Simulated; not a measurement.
# Emission and its phonon sideband

A model of a colour centre with displaced harmonic modes; the modes are chosen for illustration and stand for no material. The left panel shows three vibrations and how strongly an electronic transition excites each, the right one the spectrum that follows, at 4 K, 150 K and 400 K. The transition without any vibration lies at 1.983 eV (dashed).

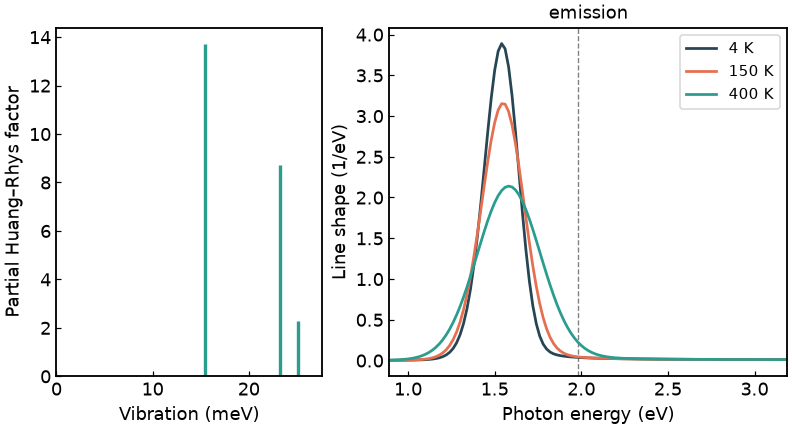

The Huang–Rhys factors add up to 24.71, the mean number of quanta that the transition leaves behind at low temperature. The mode at 15.4 meV carries the largest part of the relaxation energy, which is 0.47 eV in all. At absolute zero the zero-phonon line has a share exp(−24.71) = 1.9 × 10⁻¹¹ of the line shape, before the factor of the photon energy that emission and absorption add, so the spectrum is all sideband. From 4 K to 400 K the emission's width at half height goes from 200 to 400 meV.

Unless a measurement is named, the values are calculated.

Cost of the run (sum-sidebands (post-processing)): 0.71 s of wall time on 1 thread of Arm Neoverse N1, shared host.
